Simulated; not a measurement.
# MgHF (built on the sites of a database entry of BaHI): a soft mode frozen in

Which phase does MgHF (built on the sites of a database entry of BaHI) fall into along its unstable mode, and how much energy does it gain?

Main program and level: unnamed code; DFT PBEsol, scalar-relativistic, plane waves, PAW.

The structure was built from a prototype and need not be the compound's stable phase.

### Step 1. The starting structure

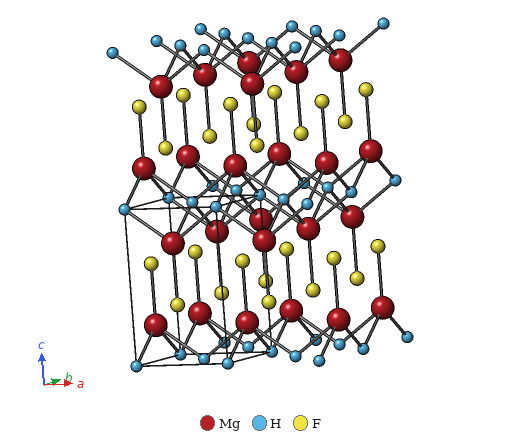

Start, viewed slightly off an axis; magnesium red, hydrogen blue, fluorine yellow. 2×2×2 cells are drawn. Some periodic images of atoms are drawn too.

### Step 2. Response at finite wavevector

The cell comes from relaxations at this level that are not shown. Stability and thermal properties need the whole zone. Linear response on a 4×4×2 q mesh gives force constants as far as a supercell of that size would, and the tensors from the zone-centre run are typed in so that the long-range dipole term is interpolated apart.

input.yaml reads:

```yaml
crystal:
  lattice:
    - [3.2471482844, 0.0, 0.0]
    - [0.0, 3.2471482844, 0.0]
    - [0.0, 0.0, 5.0382183931]
  atoms:
    - { symbol: Mg, position: [0.0, 0.5, 0.2243332709] }
    - { symbol: Mg, position: [0.5, 0.0, 0.7756667291] }
    - { symbol: H, position: [0.0, 0.0, 0.0] }
    - { symbol: H, position: [0.5, 0.5, 0.0] }
    - { symbol: F, position: [0.0, 0.5, 0.6168861077] }
    - { symbol: F, position: [0.5, 0.0, 0.3831138923] }
kpoints:
  mp_grid: { grid: [8, 8, 6] }
hamiltonian:
  xc: pbesol
scf:
  occupations: { method: fixed }
output:
  eigenvalues: true
phonons:
  method: dfpt
  qmesh: [4, 4, 2]
  temperatures: { t_max: 1000, t_step: 50 }
  qpath:
    path:
      - [[0.0, 0.0, 0.0], [0.0, 0.5, 0.0], [0.5, 0.5, 0.0], [0.0, 0.0, 0.0], [0.0, 0.0, 0.5], [0.0, 0.5, 0.5], [0.5, 0.5, 0.5], [0.0, 0.0, 0.5]]
      - [[0.0, 0.5, 0.0], [0.0, 0.5, 0.5]]
      - [[0.5, 0.5, 0.0], [0.5, 0.5, 0.5]]
    npoints: 10
  non_analytic_term:
    high_frequency_dielectric_tensor: [[3.2524, 0.0, 0.0], [0.0, 3.2524, 0.0], [0.0, 0.0, 2.8698]]
    born_effective_charges:
      - { species: Mg, tensor: [[2.0826, 0.0, 0.0], [0.0, 2.0826, 0.0], [0.0, 0.0, 2.0599]] }
      - { species: Mg, tensor: [[2.0826, 0.0, 0.0], [0.0, 2.0826, 0.0], [0.0, 0.0, 2.0599]] }
      - { species: H, tensor: [[-0.8863, 0.0, 0.0], [0.0, -0.8863, 0.0], [0.0, 0.0, -0.6063]] }
      - { species: H, tensor: [[-0.8863, 0.0, 0.0], [0.0, -0.8863, 0.0], [0.0, 0.0, -0.6063]] }
      - { species: F, tensor: [[-1.1963, 0.0, 0.0], [0.0, -1.1963, 0.0], [0.0, 0.0, -1.4535]] }
      - { species: F, tensor: [[-1.1963, 0.0, 0.0], [0.0, -1.1963, 0.0], [0.0, 0.0, -1.4535]] }
    source: "zone-centre run at this cell"
```

Run with:

```sh
$ dft run input.yaml --threads 8 --pin off --max-ram 14336MiB --backend cpu --events-out ev --progress --plain --runs-dir out
```

Numbers of over 12 decimals in the logs are rounded to 6 here.

Output:

```text
Warning: phonons: the dynamical matrix that this run interpolates holds no multipole term above the dipole-dipole one, and a site of this crystal is no centre of inversion, so its interpolated transverse optical and acoustic branches and sound speeds can stay off near Gamma, and the density of states and the thermodynamics with them. What a run solves at a wave vector of phonons.qpoints, Gamma apart, where the deck admits one, is free of this, and under fd what a larger phonons.supercell samples
Engine: dft, x86_64-unknown-linux-gnu
Pseudopotentials: kind: paw
Pseudopotential: Mg, paw, valence charge 10, recommended cutoff 420 eV (normal), Mg.paw
Pseudopotential: H, paw, valence charge 1, recommended cutoff 420 eV (normal), H.paw
Pseudopotential: F, paw, valence charge 7, recommended cutoff 420 eV (normal), F.paw
Functional definition: PBEsol
  exchange = pbesol_x
  correlation = pbesol_c
Crystal: 6 atoms, lattice volume = 53.123 Å³
Basis set: ecut = 420 eV, 1057 PW (Γ), exchange–correlation on 48×48×72 points (8 copies of the dense FFT grid, shifted against one another)
Bands: 24, of which v1, the nominal top of the filled ones, is band 18 counted from 1 (17 counted from 0)
Symmetry: 16 space group operations
k-points: 60 of 384
Non-local potential: Mg, projectors of the file, l = 0: 3, l = 1: 2, l = 2: 1
Non-local potential: H, projectors of the file, l = 0: 2, l = 1: 1
Non-local potential: F, projectors of the file, l = 0: 2, l = 1: 2, l = 2: 1
PAW form: soft (Blöchl's): semilocal exchange-correlation on the pseudo side does not see the compensation charge
PAW frozen core: Mg, regenerated for the run's functional, and the local potential with it (the file was generated under x = pbe(κ = 0.804, μ = 0.219515), c = pbe(β = 0.066725))
PAW frozen core: F, regenerated for the run's functional, and the local potential with it (the file was generated under x = pbe(κ = 0.804, μ = 0.219515), c = pbe(β = 0.066725))
PAW one-centre angular grid: Mg, 110 points (default); XC on 64 Gauss nodes
PAW one-centre angular grid: H, 110 points (default); XC on 64 Gauss nodes
PAW one-centre angular grid: F, 110 points (default); XC on 64 Gauss nodes
Initial density: superposition of atomic densities (neutral atoms: chi_scale 0, normalization atom), corrected by the library's trained network
Initial wavefunctions: pseudopotential atomic-orbital guess
Functional: x = pbesol(κ = 0.804, μ = 0.123457), c = pbesol(β = 0.046)
SCF iter   1: F=—  HF=-5460.705080 eV  |F-HF|=—  |Δ(HF+E_count)|=         —  Δρ=1.26e-2  dr2=4.57e-2  ethr=1.77e-3  ⟨swp⟩=4.9  Hψ=5745  notcnv=0  defer=234
preconditioner: auto → none  [insulator: Δε(μ)=0.999 eV  Ē_g=12.724 eV  n_scr=16 (ndim 8)  ℏωp=20.4 eV  f_vac=0.000  ε∞_Penn≈3.6]
SCF iter   2: F=—  HF=-5460.693440 eV  |F-HF|=—  |Δ(HF+E_count)|=   1.16e-2  Δρ=5.25e-3  dr2=9.18e-3  ethr=1.27e-4  ⟨swp⟩=2.0  Hψ=2645  notcnv=0  defer=236
SCF iter   3: F=—  HF=-5460.690559 eV  |F-HF|=—  |Δ(HF+E_count)|=   2.88e-3  Δρ=1.30e-3  dr2=3.96e-4  ethr=2.55e-5  ⟨swp⟩=2.1  Hψ=2061  notcnv=0  defer=239
SCF iter   4: F=—  HF=-5460.690502 eV  |F-HF|=—  |Δ(HF+E_count)|=   5.66e-5  Δρ=2.29e-4  dr2=9.03e-6  ethr=1.10e-6  ⟨swp⟩=2.0  Hψ=2427  notcnv=0  defer=239
SCF iter   5: F=—  HF=-5460.690508 eV  |F-HF|=—  |Δ(HF+E_count)|=   6.07e-6  Δρ=3.29e-5  dr2=3.34e-7  ethr=2.51e-8  ⟨swp⟩=3.0  Hψ=2338  notcnv=0  defer=97
SCF iter   6: F=—  HF=-5460.690509 eV  |F-HF|=—  |Δ(HF+E_count)|=   9.18e-7  Δρ=6.71e-6  dr2=9.06e-9  ethr=9.28e-10  ⟨swp⟩=2.0  Hψ=2421  notcnv=0  defer=94
SCF iter   7: F=—  HF=-5460.690509 eV  |F-HF|=—  |Δ(HF+E_count)|=   6.07e-9  Δρ=1.18e-6  dr2=2.93e-10  ethr=2.52e-11  ⟨swp⟩=2.0  Hψ=2425  notcnv=0  defer=94
SCF iter   8: F=-5460.690509 eV  HF=-5460.690509 eV  |F-HF|=2.73e-12  |Δ(HF+E_count)|=  1.01e-10  Δρ=1.00e-7  dr2=2.49e-12  ethr=1.00e-12  ⟨swp⟩=9.3  Hψ=9127  notcnv=0
SCF 1 converged in 8 iterations: F = -5460.690509 eV  dr2 = 2.49e-12
  greatest PAW one-centre occupation: 1.000 electrons in one spin orbital (limit 2), on the Mg atom at site 1 (counted from 0), in its partial waves of l = 0
NSCF: frozen V_eff on 60 k-points
NSCF: frozen V_eff on 100 k-points
DFPT response loops at q = (0, 0, 0) (fractional): preconditioner auto → Resta (q_TF=auto, 2.557 Å⁻¹)  ε∞=7.7 (no band partly filled); β = 1.00, the filter's whole step (`scf.mixing.beta` (0.50) is not read by the response loops at its default; to damp them type it under 1.00, their step now; it binds the ground state too); Broyden in place of MSR1
NSCF: frozen V_eff on 200 k-points
DFPT response loops at q = (0, 0, -0.5) (fractional): mixed as the last ones told, above
NSCF: frozen V_eff on 320 k-points
DFPT response loops at q = (0, 0.25, 0) (fractional): mixed as the last ones told, above
NSCF: frozen V_eff on 320 k-points
DFPT response loops at q = (0, 0.25, -0.5) (fractional): mixed as the last ones told, above
NSCF: frozen V_eff on 200 k-points
DFPT response loops at q = (0, -0.5, 0) (fractional): mixed as the last ones told, above
NSCF: frozen V_eff on 200 k-points
DFPT response loops at q = (0, -0.5, -0.5) (fractional): mixed as the last ones told, above
NSCF: frozen V_eff on 512 k-points
DFPT response loops at q = (0.25, 0.25, 0) (fractional): mixed as the last ones told, above
NSCF: frozen V_eff on 512 k-points
DFPT response loops at q = (0.25, 0.25, -0.5) (fractional): mixed as the last ones told, above
NSCF: frozen V_eff on 320 k-points
DFPT response loops at q = (0.25, -0.5, 0) (fractional): mixed as the last ones told, above
NSCF: frozen V_eff on 320 k-points
DFPT response loops at q = (0.25, -0.5, -0.5) (fractional): mixed as the last ones told, above
NSCF: frozen V_eff on 200 k-points
DFPT response loops at q = (-0.5, -0.5, 0) (fractional): mixed as the last ones told, above
NSCF: frozen V_eff on 200 k-points
DFPT response loops at q = (-0.5, -0.5, -0.5) (fractional): mixed as the last ones told, above
SCF converged after 8 iterations
Free energy (F): -5460.690509 eV
Harris-Foulkes:  -5460.690509 eV  (|F-HF|=2.73e-12)
Internal energy: -5460.690509 eV  (E = F + TS)
E sigma→0 (E₀):  -5460.690509 eV
Fermi energy:    7.287067 eV
--- Per-component energies (eV) ---
  E_band       = -733.399301
  E_kinetic    = 597.140710
  E_local      = -4052.029113  (includes V_loc(G=0)·N_el)
  E_nonlocal   = 341.663599
  E_hartree    = 1435.657563
  E_xc         = -235.256331
  E_vxc        = -304.231183  (∫ρ·V_xc dr)
  E_paw        = -951.139708  (= ΣΔE_a)
  E_vpaw       = -187.259966  (= ΣTr[D̂ρ^β])
  E_aug_tail   = 0.001572  (compensation charges beyond the density's cutoff)
  E_ewald      = -2596.931410
  E_core_change = 0.202610  (= ΣΔE_core)
  E_smearing   = -0.000000  (= −TS)
  E_closure    = 0.000000  (closes the sum)
  Σ components = -5460.690509   (vs F -5460.690509, Δ=0.00e0)
--- Band table (eV; the first three rows and the last of 60) ---
  k-point 0: bands = [... 14 lower, 1.8331, 2.5411, 2.5411, 7.1969, 11.0421, 11.6901, 15.0137, 15.0137, ... 2 higher]
  k-point 1: bands = [... 14 lower, 2.0443, 2.5348, 2.5348, 7.2189, 9.8814, 12.9569, 14.9703, 14.9703, ... 2 higher]
  k-point 2: bands = [... 14 lower, 2.5201, 2.5219, 2.5219, 7.2640, 8.7603, 14.4323, 14.8880, 14.8880, ... 2 higher]
  k-point 59: bands = [... 14 lower, 1.6439, 1.6439, 4.5439, 4.5439, 10.6511, 10.6511, 14.7646, 14.7646, ... 2 higher]
--- Phonons (Γ-DFPT): 6 representative perturbations + reference (Σ response iterations 22) ---
  ASR residual: 2.139e-4 → 0.000e0 eV/Å²; symmetrization residual: 9.049e-7 eV/Å²
  ASR residual per site (eV/Å²): 5.25e-5 5.25e-5 1.63e-5 1.63e-5 2.14e-4 2.14e-4
  Γ frequencies (cm⁻¹): -136.22 -136.22 0.00 0.00 0.00 109.40 109.40 290.56 290.56 382.36 396.39 432.35 865.30 913.07 913.07 1225.16 1348.00 1348.00
--- Phonons (arbitrary-q DFPT): 12 irreducible q on the 4×4×2 mesh ---
  q = [0.0000, 0.0000, 0.0000] (star 1, of the zone-centre solve; hermiticity 1.56e-7, symmetrization 1.87e-13): -136.22 -136.22 -0.00 -0.00 0.00 109.40 109.40 290.56 290.56 382.36 396.39 432.35 865.30 913.07 913.07 1225.16 1348.00 1348.00
  q = [0.0000, 0.0000, -0.5000] (star 1, 6 solved perturbations in 480 linear systems a pass and spin channel, the states on 100 of 384 k-point pairs; hermiticity 4.64e-8, symmetrization 2.47e-13): -132.32 -132.32 -78.56 -78.56 147.99 147.99 215.01 283.01 283.01 351.25 396.07 573.63 872.34 913.08 913.08 1325.83 1347.90 1347.90
  q = [0.0000, 0.2500, 0.0000] (star 4, 9 solved perturbations on 160 of 384 k-point pairs; hermiticity 1.54e-7, symmetrization 3.12e-14): -67.18 36.77 80.80 81.09 101.46 210.65 258.52 265.19 298.29 372.00 387.70 417.00 963.38 1024.99 1191.78 1198.64 1312.38 1323.91
  q = [0.0000, 0.2500, -0.5000] (star 4, 9 solved perturbations on 160 of 384 k-point pairs; hermiticity 1.24e-7, symmetrization 4.84e-14): -115.93 -61.41 17.23 139.17 152.34 164.48 197.27 259.48 298.21 364.74 394.82 466.48 966.57 1024.88 1133.25 1246.34 1312.31 1323.26
  q = [0.0000, -0.5000, 0.0000] (star 2, 9 solved perturbations on 100 of 384 k-point pairs; hermiticity 1.46e-7, symmetrization 5.25e-14): 82.65 82.65 95.54 95.54 189.09 189.09 266.94 266.94 340.67 340.67 401.40 401.40 1099.27 1099.27 1201.05 1201.05 1264.14 1264.14
  q = [0.0000, -0.5000, -0.5000] (star 2, 9 solved perturbations on 100 of 384 k-point pairs; hermiticity 1.82e-7, symmetrization 9.56e-14): -55.11 -55.11 88.74 88.74 187.25 187.25 215.97 215.97 352.14 352.14 426.13 426.13 1111.76 1111.76 1200.97 1200.97 1256.83 1256.83
  q = [0.2500, 0.2500, 0.0000] (star 4, 6 solved perturbations in 1200 linear systems a pass and spin channel, the states on 256 of 384 k-point pairs; hermiticity 1.82e-7, symmetrization 6.51e-14): -189.28 84.59 129.20 134.85 181.31 187.89 206.41 305.01 334.03 374.85 390.19 415.19 805.74 1011.99 1166.20 1167.16 1310.42 1381.96
  q = [0.2500, 0.2500, -0.5000] (star 4, 6 solved perturbations in 1200 linear systems a pass and spin channel, the states on 256 of 384 k-point pairs; hermiticity 1.68e-7, symmetrization 2.03e-13): -147.41 76.88 98.01 99.59 164.19 223.07 238.80 265.81 286.83 346.79 400.29 461.32 805.55 1013.62 1167.31 1196.67 1291.16 1380.83
  q = [0.2500, -0.5000, 0.0000] (star 4, 9 solved perturbations on 160 of 384 k-point pairs; hermiticity 1.65e-7, symmetrization 3.82e-14): -144.77 -144.77 163.85 163.85 185.16 185.16 257.01 257.01 364.35 364.35 402.55 402.55 933.24 933.24 1098.28 1098.28 1375.15 1375.15
  q = [0.2500, -0.5000, -0.5000] (star 4, 9 solved perturbations on 160 of 384 k-point pairs; hermiticity 2.03e-7, symmetrization 5.06e-14): -127.51 -127.51 130.36 130.36 207.74 207.74 258.85 258.85 334.09 334.09 420.51 420.51 932.50 932.50 1104.02 1104.02 1371.43 1371.43
  q = [-0.5000, -0.5000, 0.0000] (star 1, 6 solved perturbations in 480 linear systems a pass and spin channel, the states on 100 of 384 k-point pairs; hermiticity 1.45e-7, symmetrization 1.43e-13): -220.78 -220.78 211.90 211.90 219.79 219.79 224.00 224.00 394.80 394.80 400.19 400.19 653.92 653.92 1096.42 1096.42 1414.77 1414.77
  q = [-0.5000, -0.5000, -0.5000] (star 1, 6 solved perturbations in 480 linear systems a pass and spin channel, the states on 100 of 384 k-point pairs; hermiticity 1.42e-7, symmetrization 7.86e-13): -157.52 -157.52 124.78 124.78 216.79 216.79 322.92 322.92 323.29 323.29 409.37 409.37 652.70 652.70 1096.24 1096.24 1412.05 1412.05
  sum rule: each row above includes the acoustic sum rule's correction from the zone centre's row sums; it moved no ω² by more than (2.10 cm⁻¹)²
  mesh force constants: q→R imaginary residual 2.38e-18; ASR residual 2.139e-4 → 0.000e0 eV/Å²; symmetrization residual 8.882e-16 eV/Å²
  interpolated dispersion: 94 rows × 18 modes
  density of states and harmonic sums: on the 20×20×12 q-mesh, interpolated from the force constants of a 4×4×2 supercell (with the dipole–dipole term of supplied tensors)
  largest difference from the sums on the solved wave vectors: F 1.40e-2 eV, S 2.09e-5 and C_V 6.52e-6 eV/K
  zero-point energy: 0.589522 eV/cell   skipped modes (ω ≤ 0): 765, of them read as no rigid motion or as one in doubt: 762 (1.578e0 modes/cell left out, lowest -220.78 cm⁻¹)   left out of the sums: 8.77e-2 of the cell's modes: C_V's classical limit lies that fraction below 3 k_B per atom; for a crystal, a wire or a layer, F and S can be off by more, and a phonons.interpolated_qmesh denser along its periods is the remedy for the sampling
```

Wall time 59 s (8 threads of AMD EPYC 9R45, shared host); peak memory 1.1 GiB; 7 min of CPU time.

The column dr2 measures how far the density is from self-consistency, as an energy; F and HF (Harris–Foulkes) agree once it is small.

Numbers from this step:

| Quantity | Value |
| --- | --- |
| gap on the k-mesh | 1.013 eV |
| volume per atom | 8.854 Å³ |
| sum-rule residual before enforcement | 2.14e-4 eV/Å² |
| lowest frequency on the path | -220.8 cm⁻¹ |
| point group | 4/mmm |
| highest frequency on the path or at a solved wavevector | 1415 cm⁻¹ |
| highest optical mode at the zone centre (no LO-TO term) | 1348 cm⁻¹ |
| lowest optical zone-centre mode | -136.2 cm⁻¹ |
| lowest mode on the q mesh (acoustic modes at Γ apart) | -220.8 cm⁻¹ |

Frequencies (cm⁻¹) solved at each irreducible wavevector; negative means imaginary. Frequencies by wavevector, by row:

```tsv
q in reciprocal lattice units	star	mode 1	mode 2	mode 3	mode 4	mode 16	mode 17	mode 18
0 0 0	1	-136.2	-136.2	0	0	1225	1348	1348
0 0 -0.5	1	-132.3	-132.3	-78.6	-78.6	1326	1348	1348
0 0.25 0	4	-67.2	36.8	80.8	81.1	1199	1312	1324
0 0.25 -0.5	4	-115.9	-61.4	17.2	139.2	1246	1312	1323
0 -0.5 0	2	82.7	82.7	95.5	95.5	1201	1264	1264
0 -0.5 -0.5	2	-55.1	-55.1	88.7	88.7	1201	1257	1257
0.25 0.25 0	4	-189.3	84.6	129.2	134.8	1167	1310	1382
0.25 0.25 -0.5	4	-147.4	76.9	98	99.6	1197	1291	1381
0.25 -0.5 0	4	-144.8	-144.8	163.8	163.8	1098	1375	1375
0.25 -0.5 -0.5	4	-127.5	-127.5	130.4	130.4	1104	1371	1371
-0.5 -0.5 0	1	-220.8	-220.8	211.9	211.9	1096	1415	1415
-0.5 -0.5 -0.5	1	-157.5	-157.5	124.8	124.8	1096	1412	1412
```

Interpolated from a 4×4×2 q mesh, with the LO-TO term (at Γ the limit along the path; where Γ stands inside the path, tables give the limit on arrival). The phonon branches at the labelled points (cm⁻¹):

```tsv
point	branch 1	branch 2	branch 3	branch 4	branch 15	branch 16	branch 17	branch 18
Γ	-136	0	0	0	1166	1225	1348	1348
X	83	83	96	96	1201	1201	1264	1264
M	-221	-221	212	212	1096	1096	1415	1415
Γ	-136	0	0	0	1166	1225	1348	1348
Z	-132	-132	-79	-79	913	1326	1348	1348
R	-55	-55	89	89	1201	1201	1257	1257
A	-158	-158	125	125	1096	1096	1412	1412
Z	-132	-132	-79	-79	913	1326	1348	1348
jump to X	83	83	96	96	1201	1201	1264	1264
R	-55	-55	89	89	1201	1201	1257	1257
jump to M	-221	-221	212	212	1096	1096	1415	1415
A	-158	-158	125	125	1096	1096	1412	1412
```

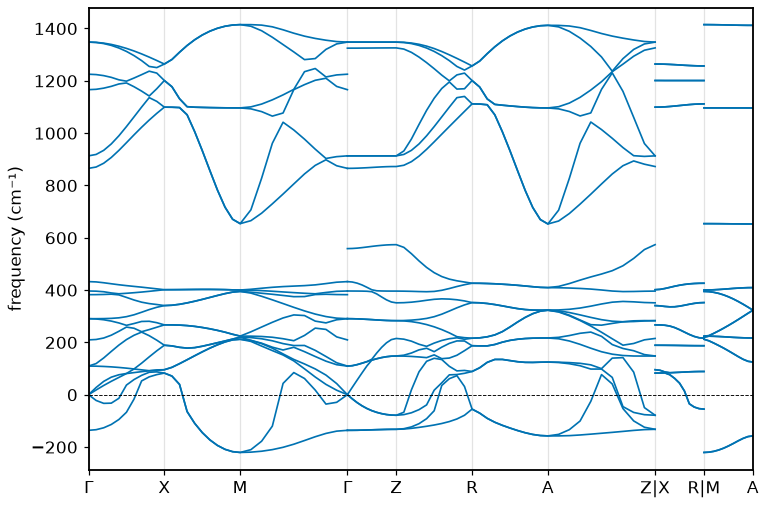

Phonon branches along the path.

Symmetry leaves 12 wavevectors to solve. The lowest mode among them, the acoustic zeros apart, lies at q = (-0.5, -0.5, 0) and is imaginary, 220.8i cm⁻¹, so the energy falls along it.

### Step 3. The mode frozen in, largest atomic shift 0 Å

The mode followed lies at q = (-0.5, -0.5, -0.5) with frequency 157.5i cm⁻¹ and is 2-fold degenerate, one of the unstable modes though not the softest. At small amplitude the distorted cell has space group no. 23 by a symmetry search on the positions. The undistorted cell that holds it gives the zero of energy on the same k mesh.

System of this step: MgHF (built on the sites of a database entry of BaHI). The structure is tetragonal, space group P4/nmm (No. 129). Conventional cell: a = 3.247 Å, b = 3.247 Å, c = 5.038 Å, α = 90.00°, β = 90.00°, γ = 90.00°. Nearest to Mg lie 5 F at 1.98 to 2.43 Å and 4 H at 1.98 Å. Nearest to H lie 4 Mg at 1.98 Å. Nearest to F lie 5 Mg at 1.98 to 2.43 Å. Farther neighbours and most contacts between anions are not listed.

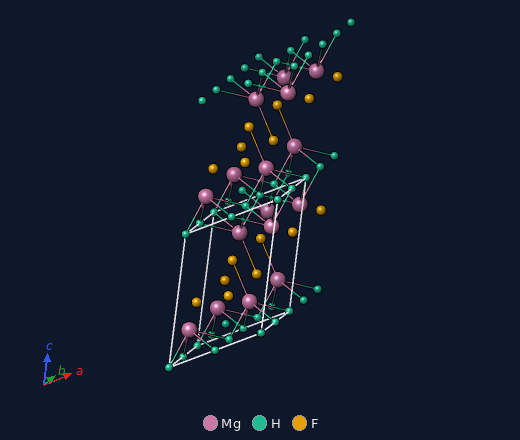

The cell of this step (magnesium pink, hydrogen teal, fluorine orange). Bonds to atoms that aren't drawn are left out. 1×2×2 cells are drawn. Some periodic images of atoms are drawn too.

input.yaml reads:

```yaml
crystal:
  lattice:
    - [-3.2471482844, -3.2471482844, 0.0]
    - [-3.2471482844, 3.2471482844, 0.0]
    - [-3.2471482844, 0.0, -5.0382183931]
  atoms:
    - { symbol: Mg, position: [0.3621666355, 0.8621666355, 0.7756667291] }
    - { symbol: Mg, position: [0.8621666355, 0.3621666355, 0.7756667291] }
    - { symbol: Mg, position: [0.6378333645, 0.6378333645, 0.2243332709] }
    - { symbol: Mg, position: [0.1378333645, 0.1378333645, 0.2243332709] }
    - { symbol: H, position: [0.0, 0.0, 1.0] }
    - { symbol: H, position: [0.5, 0.5, 1.0] }
    - { symbol: H, position: [0.0, 0.5, 1.0] }
    - { symbol: H, position: [0.5, 0.0, 1.0] }
    - { symbol: F, position: [0.0584430539, 0.5584430539, 0.3831138923] }
    - { symbol: F, position: [0.5584430539, 0.0584430539, 0.3831138923] }
    - { symbol: F, position: [0.4415569461, 0.4415569461, 0.6168861077] }
    - { symbol: F, position: [0.9415569461, 0.9415569461, 0.6168861077] }
kpoints:
  mp_grid: { grid: [6, 6, 6] }
hamiltonian:
  xc: pbesol
scf:
  occupations: { method: gaussian, width: 0.02 }
output:
  forces: true
  stress: true
  eigenvalues: true
```

Output:

```text
[...]
Crystal: 12 atoms, lattice volume = 106.246 Å³
Basis set: ecut = 420 eV, 2073 PW (Γ), exchange–correlation on 64×64×90 points (8 copies of the dense FFT grid, shifted against one another)
Bands: 48, of which v1, the nominal top of the filled ones, is band 36 counted from 1 (35 counted from 0)
Symmetry: 32 space group operations
[...]
k-points: 30 of 216
[...]
k-point 0: bands = [... 32 lower, 2.5411, 4.5439, 4.5439, 7.1970, 10.6511, 10.6511, 11.0421, 11.6901, ... 5 higher]
  k-point 1: bands = [... 32 lower, 2.5347, 4.4698, 4.4698, 7.2190, 9.8814, 10.4491, 10.4491, 12.9569, ... 5 higher]
  k-point 2: bands = [... 32 lower, 2.5218, 4.2993, 4.2993, 7.2641, 8.7603, 10.0946, 10.0946, 14.4323, ... 5 higher]
  k-point 29: bands = [... 32 lower, 3.5866, 3.5866, 3.7516, 3.7516, 12.5091, 12.5091, 12.7326, 12.7326, ... 5 higher]
[key lines of the parts left out:]
SCF converged after 7 iterations
Free energy (F): -10921.380723 eV
Fermi energy:    7.793368 eV
P = ⅓ Tr σ = 0.0011 GPa (0.011 kbar)
```

It took 0.44 s on 8 threads; peak memory 0.61 GiB.

This step gave:

```yaml
pressure: 0.001052 GPa
gap_on_the_k_mesh: 1.012 eV
energy_from_the_undistorted_cell: 0 meV/atom
```

At this level the gap is 1.01 eV on the k-mesh of the self-consistent run, which can miss the band edges.

(Part 1 of 3 ends here.)

[Logs are printed without paths, hosts, clocks, repeated set-up lines and the standing remarks that a program may print on its own settings, such as how far it seeks lower states.]

[Hosts, paths, dates, database ids (printed as entryN), source tags and the programs' standing remarks are cut or masked in the printed files.]
